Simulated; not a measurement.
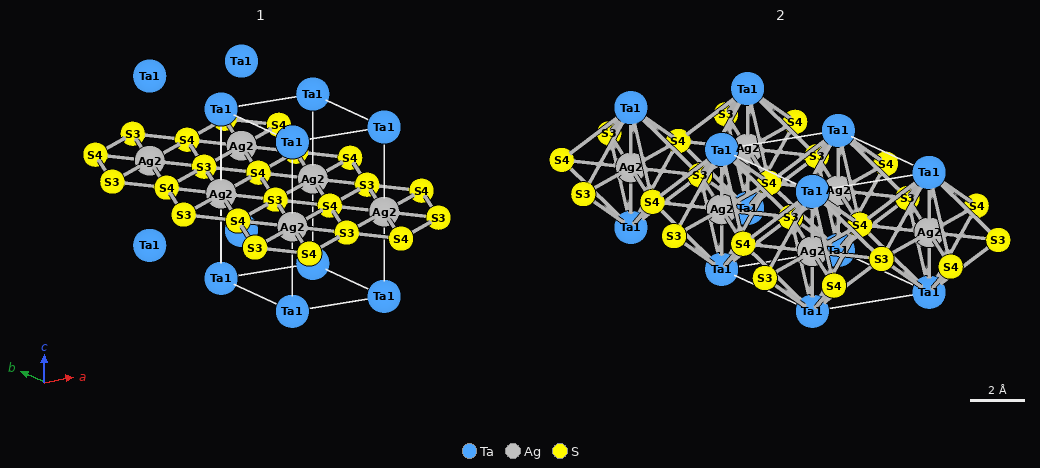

Two geometries of solid TaAgS$_{2}$ (a generated structure, set up in P6/mmm) (coarse preliminary run), drawn at one scale. One is the start of a relaxation, the other its converged end. Style: ball-and-stick. Shown: the cell of the calculation, repeated 1 × 2 × 1 with one cell outlined, from a free direction.

All numbers below come from DFT PBE, scalar-relativistic, plane waves, PAW. Set-up: plane-wave cutoff 420 eV; k-point mesh 6 × 6 × 4; occupations gaussian; smearing width 0.1 eV; no spin polarisation; cell and atoms relaxed; force threshold 0.04 eV/Å; at most 70 steps.

> Which of the two is the end point?

Structure 2 is the relaxed one. No atom moves by more than 0.005 Å relative to the cell. The volume changes by +14.5 %, with a = b 3.632 → 4.620 Å (+27.2 %), c 7.415 → 5.248 Å (−29.2 %). Among the contacts that change: Ta1–Ag2 3.707 → 2.624 Å, S3–S4 2.097 → 2.668 Å, Ag2–S3 2.097 → 2.668 Å, Ta1–S3 4.259 → 3.742 Å. New near contacts form: Ta1–Ag2 (3.71 → 2.62 Å). The space group stays P6/mmm (No. 191). After 12 accepted moves (14 points after the start) the energy has fallen by 2329 meV per atom. All forces vanish by symmetry, so only the cell relaxes. The pressure goes from 60.02 to −0.09 GPa. The SCF was repeated twice at an unchanged geometry on a basis and grid sized afresh for the cell, which shifted the energy by 40.4 meV per atom at most.

Run time: the PBE cell relaxation behind this (4 atoms in its input) needed 24 s on one thread of AMD EPYC 9R14 (Zen 4), with a peak memory of 0.47 GiB. Command: `dft run input.yaml --threads 1 --pin off --max-ram 2048MiB --backend cpu --events-out ev --progress --plain --runs-dir out`. The host was shared, so the time is rough. The program was a development build.
